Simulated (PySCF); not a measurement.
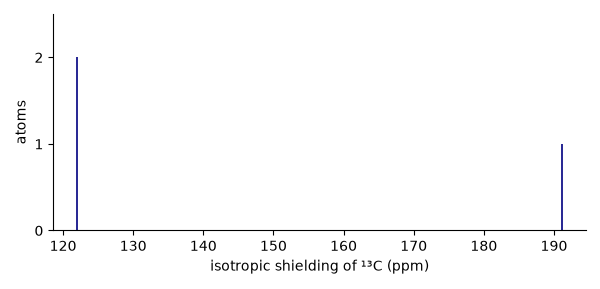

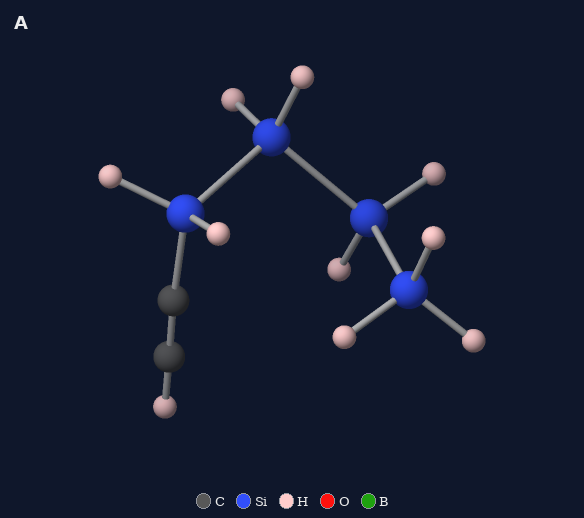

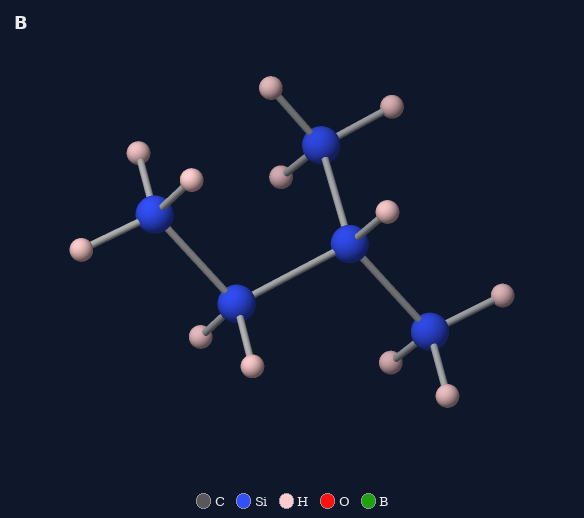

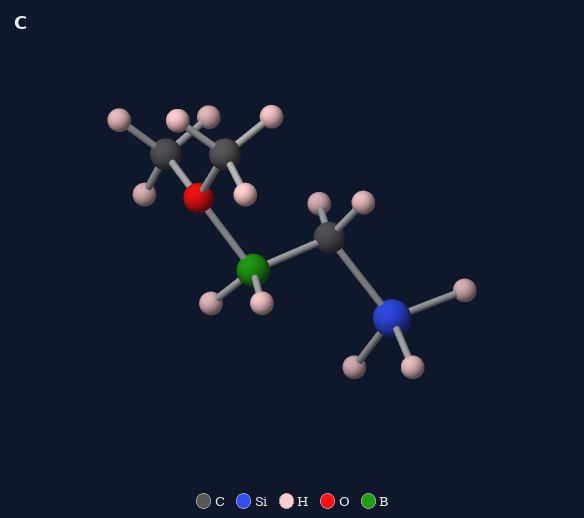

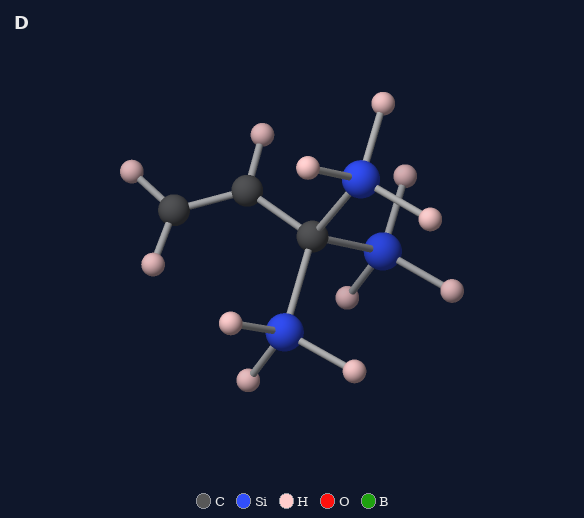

The sticks are computed shieldings of one of the molecules, for one fixed geometry (PBE0-D3(BJ)/def2-SVP) with near-equal lines merged to their mean. Low shielding means a high chemical shift. Method: GIAO BHandHLYP/pcSseg-1 NMR shielding, non-relativistic, gas phase (PySCF 2.14.0).

### Match the spectrum to a structure.

C, `C[O+](C)[BH2-]C[SiH3]`. Its 3 C atoms give lines at 122.0 (2 atoms), 191.1 ppm.

Time and hardware: 4 timed runs behind this (BHandHLYP/pcSseg-1 NMR shielding; inputs of 16 to 19 atoms) took 22 to 38 s of wall time each, on one thread (processor not recorded).
